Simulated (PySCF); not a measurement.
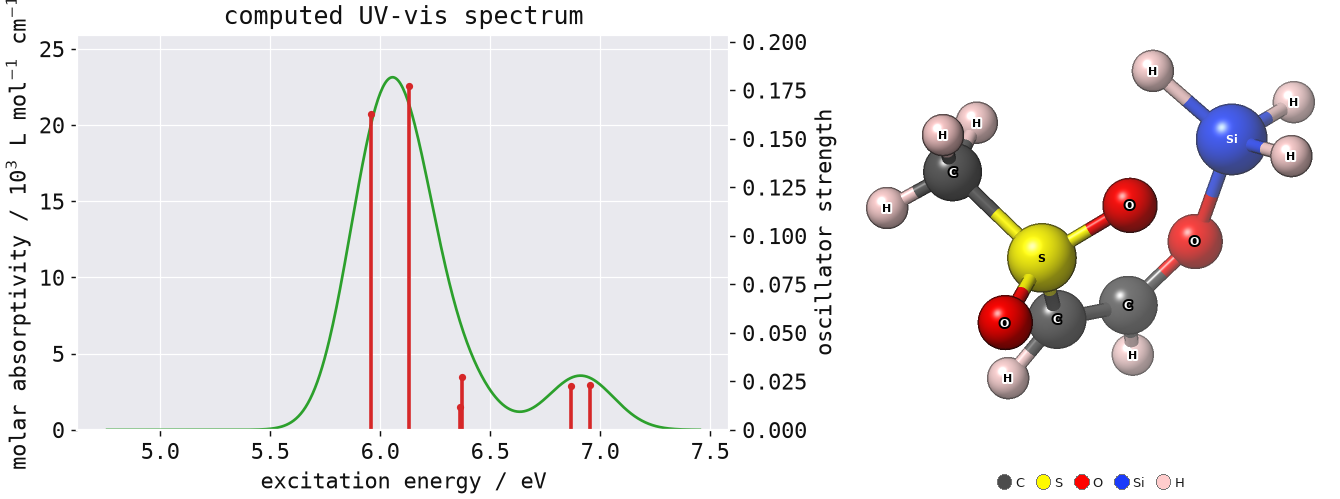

Computed absorption of C₃H₈O₃SSi, SMILES CS(=O)(=O)/C=C\O[SiH3]. Vertical TDDFT excitations, B3LYP/def2-SVPD (IEF-PCM cyclohexane), PySCF 2.14.0, at a PBE0-D3(BJ)/def2-SVP geometry (no frequency check). The lowest 6 singlet states are shown; each is broadened by a Gaussian of 1/e half-width 0.20 eV. Sticks give oscillator strengths (right axis).

> Does any vertical transition fall in the visible?

No singlet lies below 3.1 eV (beyond 400 nm), so at this level no vertical transition falls in the visible.

> Which of the computed transitions is the brightest, and what character does the calculation give it?

S2 at 6.13 eV (202 nm), f = 0.177, mainly HOMO−1 → LUMO (58 %).

> List the transitions behind the spectrum.

| state | E (eV) | λ (nm) | f | main character |
| --- | --- | --- | --- | --- |
| S1 | 5.96 | 208 | 0.163 | HOMO → LUMO (61 %) |
| S2 | 6.13 | 202 | 0.177 | HOMO−1 → LUMO (58 %) |
| S3 | 6.36 | 195 | 0.012 | HOMO → LUMO+1 (97 %) |
| S4 | 6.37 | 195 | 0.027 | HOMO−2 → LUMO (96 %) |
| S5 | 6.87 | 181 | 0.023 | HOMO−3 → LUMO (71 %) |
| S6 | 6.95 | 178 | 0.023 | HOMO → LUMO+2 (90 %) |

Note: one conformer of a flexible molecule; core orbitals are frozen in the response.

Timing: the TDDFT B3LYP/def2-SVPD run behind this (16 atoms in its input) took 39 s of wall time on one thread of Arm Neoverse V2, with a peak memory of 1.1 GiB. The host was shared with other jobs.
